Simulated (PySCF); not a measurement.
## Electronic structure of C₄H₁₂O₆Si₄ in real space

```xyz
26

Si   -0.0284    1.7098   -0.3891
C    -0.0568    3.4985   -0.7895
O    -1.5183    0.9675   -0.5777
Si   -1.6070   -0.6692   -0.2320
C    -3.2817   -1.3807   -0.4581
O    -1.0388   -0.8228    1.3359
Si    0.4871   -0.2146    1.6629
C     1.0041   -0.4385    3.4076
O     0.4341    1.3910    1.1886
O     1.5056   -0.9670    0.5666
Si    1.1255   -0.8192   -1.0582
C     2.3120   -1.6802   -2.1592
O     1.0279    0.8286   -1.3450
O    -0.4442   -1.3861   -1.2013
H     0.9409    3.9377   -0.6445
H    -0.7704    4.0220   -0.1369
H    -0.3596    3.6491   -1.8359
H    -3.5676   -1.3615   -1.5198
H    -4.0210   -0.8052    0.1176
H    -3.2973   -2.4230   -0.1075
H     0.2403   -0.0337    4.0872
H     1.9534    0.0856    3.5909
H     1.1433   -1.5066    3.6292
H     3.3283   -1.2912   -2.0003
H     2.0361   -1.5247   -3.2123
H     2.3110   -2.7597   -1.9494
```

Geometry: PBE0-D3(BJ)/def2-SVP.

Method: PBE0/pcSseg-1, SCF density, gas phase, non-relativistic in PySCF 2.14.0.

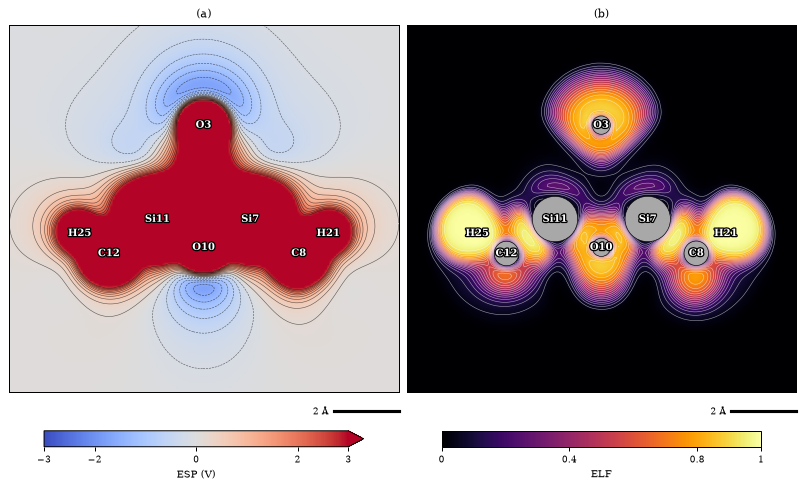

Figure 1. (a) molecular electrostatic potential; (b) electron localisation function on the plane of atoms Si11, C12 and H25. Grey discs cover the atomic cores in the ELF map.

Q: Describe what can be read from this map.

A:
- The plane passes through O, Si, C and H nuclei.
- Si–O (1.67 Å): the ELF peaks at about 0.85 between the atoms, as expected for a polar covalent bond.
- C–Si (1.83 Å): the ELF peaks at about 0.95 between the atoms, as expected for localised, covalent bonding.
- C–H (1.10 Å): the ELF climbs to about 1 towards the hydrogen, as it does in any bond to H (an ordinary covalent bond to hydrogen).
- The ELF also peaks beside O10 and O3, away from the bonds: lone-pair regions.
- In this plane, outside the dense part of the molecule, the potential is most negative (−1.7 V) near O3 and O10.

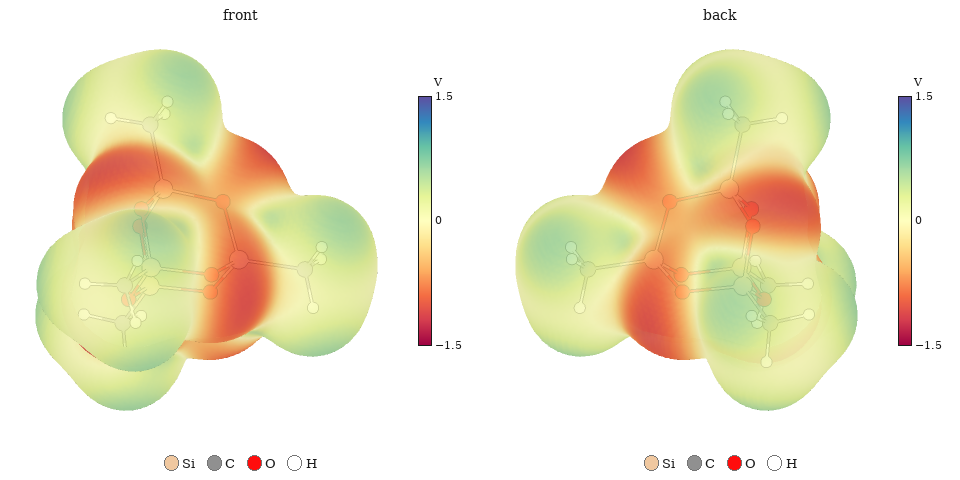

Figure 2. The molecular electrostatic potential painted on the density surface at 0.001 e/bohr³, seen from the front and from behind; red is negative and blue positive.

Q: Describe the electrostatic potential map.

A: The most negative region (about −1.1 V) lies over the O atoms, the most positive (about +0.6 V) over the H atoms.

Q: What dipole moment does the calculation give?

A: Its dipole moment is 0.03 D.

The PBE0/pcSseg-1 NMR shielding run behind this (26 atoms in its input) took 56 s of wall time on 2 threads of AMD EPYC 9R45, with a peak memory of 2.8 GiB. The host was shared with other jobs.
